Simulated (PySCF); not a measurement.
**AlP with other numerical set-ups**

Aim: see how much the energy and properties of AlP depend on the numerical set-up.

The runs use PySCF 2.14.0; method and basis as typed in the scripts.

2 further runs of the same task are left out: 2 that didn't finish.

### Step 1. Starting geometry

AlP: 2 atoms, charge 0, spin multiplicity 1.

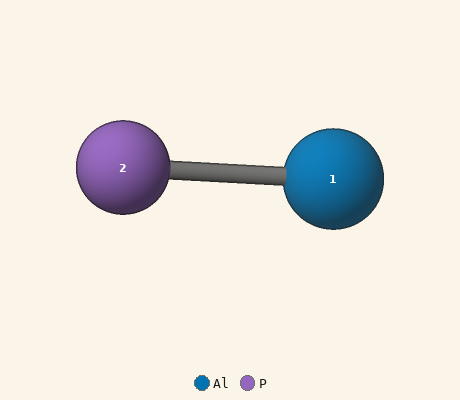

Start geometry, drawn with aluminium blue, phosphorus purple; atoms are numbered from 1 in the order of the file.

### Step 2. The run that the others are compared with

File input.py:

```python
from pyscf import gto, scf

mol = gto.M(
    atom='Al 0 0 0; P 0 0 2.26',
    basis='def2-svp',
    charge=0,
    spin=0,
    verbose=4,
)
mf = scf.RHF(mol)
mf.kernel()
mf.analyze()
print('orbital energies (hartree):', mf.mo_energy[..., max(0, mol.nelec[1]-3):mol.nelec[0]+3].round(4))
```

Run with:

```console
$ python input.py
```

The log of this run is left out.

Base result: E(SCF) = -582.333016 Eh, 10 cycles, μ = 4.05 D.

The bond length is a typed value, not an optimised one.

### Step 3. Aug-cc-pvdz

Run 1 changes basis set: def2-svp → aug-cc-pvdz.

Changes to input.py since step 2:

```diff
@@ -4,3 +4,3 @@
     atom='Al 0 0 0; P 0 0 2.26',
-    basis='def2-svp',
+    basis='aug-cc-pvdz',
     charge=0,
```

Run with:

```console
$ python input.py
```

The log of the run:

```text
PySCF version 2.14.0

[INPUT] verbose = 4
[INPUT] num. atoms = 2
[INPUT] num. electrons = 28
[INPUT] charge = 0
[INPUT] spin (= nelec alpha-beta = 2S) = 0
[INPUT] symmetry False subgroup None
[INPUT] Mole.unit = angstrom
[INPUT] Symbol           X                Y                Z      unit          X                Y                Z       unit  Magmom
[INPUT]  1 Al     0.000000000000   0.000000000000   0.000000000000 AA    0.000000000000   0.000000000000   0.000000000000 Bohr   0.0
[INPUT]  2 P      0.000000000000   0.000000000000   2.260000000000 AA    0.000000000000   0.000000000000   4.270781041517 Bohr   0.0

nuclear repulsion = 45.6590956324779
number of shells = 16
number of NR pGTOs = 100
number of NR cGTOs = 54
basis = aug-cc-pvdz
ecp = {}

******** <class 'pyscf.scf.hf.RHF'> ********
method = RHF
initial guess = minao
damping factor = 0
level_shift factor = 0
DIIS = <class 'pyscf.scf.diis.CDIIS'>
diis_start_cycle = 1
diis_space = 8
diis_damp = 0
SCF conv_tol = 1e-09
SCF conv_tol_grad = None
SCF max_cycles = 50
direct_scf = True
direct_scf_tol = 1e-13
Set gradient conv threshold to 3.16228e-05
Initial guess from minao.
init E= -582.449463246641
  HOMO = -0.198996398227426  LUMO = -0.144484045690618  gap/eV = 1.48336
cycle= 1 E= -582.455201543721  delta_E= -0.00574  |g|= 0.327  |ddm|=  1.2
  HOMO = -0.22616909579502  LUMO = -0.0914167909739305  gap/eV = 3.66680
cycle= 2 E= -582.452401957554  delta_E= 0.0028  |g|= 0.391  |ddm|= 0.881
  HOMO = -0.280852812757811  LUMO = -0.085454439499433  gap/eV = 5.31706
cycle= 3 E= -582.529891431731  delta_E= -0.0775  |g|= 0.0272  |ddm|= 0.406
  HOMO = -0.285727810290882  LUMO = -0.0710542812671704  gap/eV = 5.84156
cycle= 4 E= -582.530820710423  delta_E= -0.000929  |g|= 0.0101  |ddm|= 0.0554
  HOMO = -0.287582107969068  LUMO = -0.0701356849538524  gap/eV = 5.91702
cycle= 5 E= -582.531013826753  delta_E= -0.000193  |g|= 0.00514  |ddm|= 0.0264
  HOMO = -0.287121527125341  LUMO = -0.0692413225035673  gap/eV = 5.92882
cycle= 6 E= -582.531084285427  delta_E= -7.05e-05  |g|= 0.00286  |ddm|= 0.0179
  HOMO = -0.287705849249445  LUMO = -0.0691277964102077  gap/eV = 5.94781
cycle= 7 E= -582.531111717838  delta_E= -2.74e-05  |g|= 0.000833  |ddm|= 0.0157
  HOMO = -0.287744412731164  LUMO = -0.0689221142853498  gap/eV = 5.95446
cycle= 8 E= -582.531114004531  delta_E= -2.29e-06  |g|= 9.71e-05  |ddm|= 0.00596
  HOMO = -0.287760688120883  LUMO = -0.0689369246495881  gap/eV = 5.95450
cycle= 9 E= -582.531114015058  delta_E= -1.05e-08  |g|= 1.49e-05  |ddm|= 0.000357
  HOMO = -0.287761320752808  LUMO = -0.0689340220646564  gap/eV = 5.95459
cycle= 10 E= -582.531114015506  delta_E= -4.48e-10  |g|= 1.79e-06  |ddm|= 8.2e-05
  HOMO = -0.287760975939611  LUMO = -0.0689340148134039  gap/eV = 5.95458
Extra cycle  E= -582.531114015509  delta_E= -2.5e-12  |g|= 6.56e-07  |ddm|= 4.11e-06
converged SCF energy = -582.531114015509
**** SCF Summaries ****
Total Energy =                        -582.531114015508820
Nuclear Repulsion Energy =              45.659095632477886
One-electron Energy =                 -899.091995748044837
Two-electron Energy =                  270.901786100058246
Two-electron Coulomb Energy =          311.530838337424257
DFT Exchange-Correlation Energy =      -40.629052237366011
HOMO-LUMO gap [eV] =                     5.954584910788750
**** MO energy ****
MO #1   energy= -79.951375522269   occ= 2
MO #2   energy= -58.5624308383774  occ= 2
MO #3   energy= -7.48787340006423  occ= 2
MO #4   energy= -5.38193886538024  occ= 2
MO #5   energy= -5.37712054373031  occ= 2
MO #6   energy= -5.37712054373028  occ= 2
MO #7   energy= -4.96862000814435  occ= 2
MO #8   energy= -3.27766224844777  occ= 2
MO #9   energy= -3.2762765719122   occ= 2
MO #10  energy= -3.27627657191218  occ= 2
MO #11  energy= -0.722404136246198 occ= 2
MO #12  energy= -0.409590484662533 occ= 2
MO #13  energy= -0.287760975939614 occ= 2
MO #14  energy= -0.287760975939611 occ= 2
MO #15  energy= -0.0689340148134039 occ= 0
MO #16  energy= 0.0162330906254874 occ= 0
MO #17  energy= 0.0162330906254917 occ= 0
MO #18  energy= 0.0282044481976202 occ= 0
MO #19  energy= 0.050052306824943  occ= 0
MO #20  energy= 0.0576551226232881 occ= 0
MO #21  energy= 0.0576551226232901 occ= 0
MO #22  energy= 0.107422865243563  occ= 0
MO #23  energy= 0.125278339016227  occ= 0
MO #24  energy= 0.139674680464314  occ= 0
MO #25  energy= 0.139674680464325  occ= 0
MO #26  energy= 0.145136636135937  occ= 0
MO #27  energy= 0.145136636135937  occ= 0
MO #28  energy= 0.192116701023226  occ= 0
MO #29  energy= 0.192116701023233  occ= 0
MO #30  energy= 0.210088567901954  occ= 0
MO #31  energy= 0.27453239857064   occ= 0
MO #32  energy= 0.335304383121332  occ= 0
MO #33  energy= 0.348423636680012  occ= 0
MO #34  energy= 0.348423636680016  occ= 0
MO #35  energy= 0.366015615278079  occ= 0
MO #36  energy= 0.366015615278097  occ= 0
MO #37  energy= 0.396431834614049  occ= 0
MO #38  energy= 0.405943328875247  occ= 0
MO #39  energy= 0.405943328875255  occ= 0
MO #40  energy= 0.494790740790801  occ= 0
MO #41  energy= 0.494790740790803  occ= 0
MO #42  energy= 0.578242429585337  occ= 0
MO #43  energy= 0.578242429585341  occ= 0
MO #44  energy= 0.589080669237747  occ= 0
MO #45  energy= 0.700638871263295  occ= 0
MO #46  energy= 0.809998694420925  occ= 0
MO #47  energy= 0.809998694420941  occ= 0
MO #48  energy= 0.827950424688507  occ= 0
MO #49  energy= 0.968671397142222  occ= 0
MO #50  energy= 0.968671397142231  occ= 0
MO #51  energy= 1.00619737318892   occ= 0
MO #52  energy= 1.00619737318894   occ= 0
MO #53  energy= 1.01351582640905   occ= 0
MO #54  energy= 1.22904598519994   occ= 0
 ** Mulliken pop on meta-lowdin orthogonal AOs  **
 ** Mulliken pop  **
pop of  0 Al 1s           2.00000
pop of  0 Al 2s           1.99985
pop of  0 Al 3s           1.60243
pop of  0 Al 4s           0.00149
pop of  0 Al 5s           0.00016
pop of  0 Al 2px          2.00000
pop of  0 Al 2py          2.00000
pop of  0 Al 2pz          1.99998
pop of  0 Al 3px          0.40018
pop of  0 Al 3py          0.40018
pop of  0 Al 3pz          0.20512
pop of  0 Al 4px          0.00001
pop of  0 Al 4py          0.00001
pop of  0 Al 4pz          0.00142
pop of  0 Al 5px          0.00005
pop of  0 Al 5py          0.00005
pop of  0 Al 5pz          0.00055
pop of  0 Al 3dxy         0.00000
pop of  0 Al 3dyz         0.01043
pop of  0 Al 3dz^2        0.00190
pop of  0 Al 3dxz         0.01043
pop of  0 Al 3dx2-y2      0.00000
pop of  0 Al 4dxy         0.00000
pop of  0 Al 4dyz         0.00389
pop of  0 Al 4dz^2        0.00008
pop of  0 Al 4dxz         0.00389
pop of  0 Al 4dx2-y2      0.00000
pop of  1 P 1s            1.99999
pop of  1 P 2s            1.99914
pop of  1 P 3s            1.79109
pop of  1 P 4s            0.00136
pop of  1 P 5s            0.00013
pop of  1 P 2px           1.99999
pop of  1 P 2py           1.99999
pop of  1 P 2pz           1.99990
pop of  1 P 3px           1.57714
pop of  1 P 3py           1.57714
pop of  1 P 3pz           0.39185
pop of  1 P 4px           0.00318
pop of  1 P 4py           0.00318
pop of  1 P 4pz           0.00040
pop of  1 P 5px           0.00058
pop of  1 P 5py           0.00058
pop of  1 P 5pz           0.00005
pop of  1 P 3dxy          0.00000
pop of  1 P 3dyz          0.00454
pop of  1 P 3dz^2         0.00308
pop of  1 P 3dxz          0.00454
pop of  1 P 3dx2-y2       0.00000
pop of  1 P 4dxy          0.00000
pop of  1 P 4dyz          0.00000
pop of  1 P 4dz^2         0.00002
pop of  1 P 4dxz          0.00000
pop of  1 P 4dx2-y2       0.00000
 ** Mulliken atomic charges  **
charge of    0Al =      0.35789
charge of    1P =     -0.35789
Dipole moment(X, Y, Z, Debye): -0.00000,  0.00000, -4.59968
orbital energies (hartree): [-0.4096 -0.2878 -0.2878 -0.0689  0.0162  0.0162]
```

It took 1 s on 1 thread, shared host.

Outcome: E(SCF) = -582.531114 Eh (-5.3905 eV from the base), 10 cycles, μ = 4.60 D.

(Continued in part 2 of 2.)
